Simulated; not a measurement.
## How methods differ on AlH5O (Al(H2O)H3)

AlH5O: 7 atoms, total charge 0, spin state singlet. SMILES: `[H][Al]([H])([H])<-[OH2]`. The shape comes from GFN2-xTB, which is rough for such elements, and wasn't checked as a minimum.

Each level gives the vertical energy of the triplet above the singlet (eV). The values are calculated.

```
         level                    kind  program  value (eV)  less FCI/STO-3G  CPU time (all runs)
  SVWN5/STO-3G                     LDA  unnamed        8.64            -2.17                2.2 s
 r2SCAN/STO-3G                meta-GGA  unnamed        9.17            -1.64                8.1 s
  B3LYP/STO-3G           global hybrid  unnamed        9.40            -1.41                3.6 s
r2SCAN0/STO-3G         hybrid meta-GGA  unnamed        9.88            -0.93                8.1 s
wB97M-V/STO-3G  range-separated hybrid  unnamed       10.09            -0.72                 51 s
BCCD(T)/STO-3G   coupled cluster or CI  unnamed       10.91            +0.10               0.93 s
   CCSD/STO-3G   coupled cluster or CI  unnamed       11.00            +0.19               0.83 s
    FCI/STO-3G      exact in the basis  unnamed       10.81             0.00                 36 s
```

FCI/STO-3G is exact within its basis and frozen core, so for wave-function methods in that basis the difference is their error; functionals converge differently with the basis, so for them it is only a difference. The values span 8.64 to 11.00 eV. A triplet this far above the singlet is often a Rydberg-like or dissociative state; sets without diffuse functions put Rydberg states too high. All rows use very small basis sets, so none should be taken for the real molecule's value. In so small a basis fixed costs decide the times, and correlated methods can beat functionals. CPU times are rough (shared hosts).

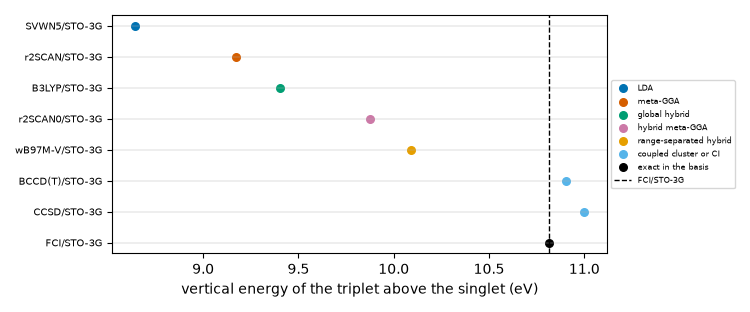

The values of the table, level by level.

Cost: 16 timed runs behind this (inputs of 7 atoms) needed 0.12 to 34 s of wall time each (median 2.3 s), on one thread of Arm Neoverse V2. Launch command of the longest: `dft run input.yaml --threads 1 --pin off --max-ram 2610MiB --events-out events.jsonl --progress --plain --runs-dir runs`. The machines were shared with other jobs. The program was a development build.
